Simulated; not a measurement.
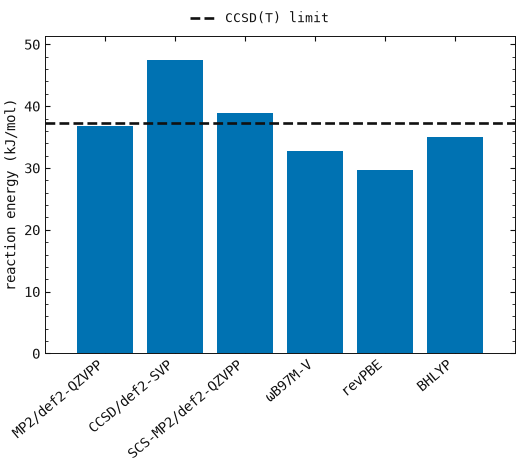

Electronic reaction energy of CH₆AlInOS (C[S][AlH][O][InH2]) + NH₃ (N) → InNH₄ ([NH2][InH2]) + CH₅AlOS (C[S][AlH][OH]) (SMILES in brackets) at several levels (functionals in def2-TZVPP unless a basis is named), isolated molecules at PBE0-D4 triple-zeta geometries, minima by their frequencies, no zero-point or thermal terms. The line is frozen-core CCSD(T) at the basis limit (MP2 extrapolated from triple and quadruple zeta, plus CCSD(T) less MP2 in a smaller set). No dispersion term is added to revPBE and BHLYP. The distance of MP2/def2-QZVPP, CCSD/def2-SVP and SCS-MP2/def2-QZVPP to the limit includes basis error. Core potentials past Kr.

What do zero-point energy and temperature add?

Zero-point change −0.5 kJ/mol; at 298.15 K and 1 bar the CCSD(T) limit plus thermal terms gives an enthalpy of reaction of 33.6 and a free energy of 37.8 kJ/mol (harmonic PBE0-D4 modes, ideal gas).

What range do the values span, the line included?

From 29.6 kJ/mol (revPBE) to 47.5 kJ/mol (CCSD/def2-SVP).

Known limits of this run: outer-core shells are correlated without core-valence functions, which makes the correlated values less sure; spin-orbit coupling is left out, and with In it can shift these values; one conformer of each flexible molecule.
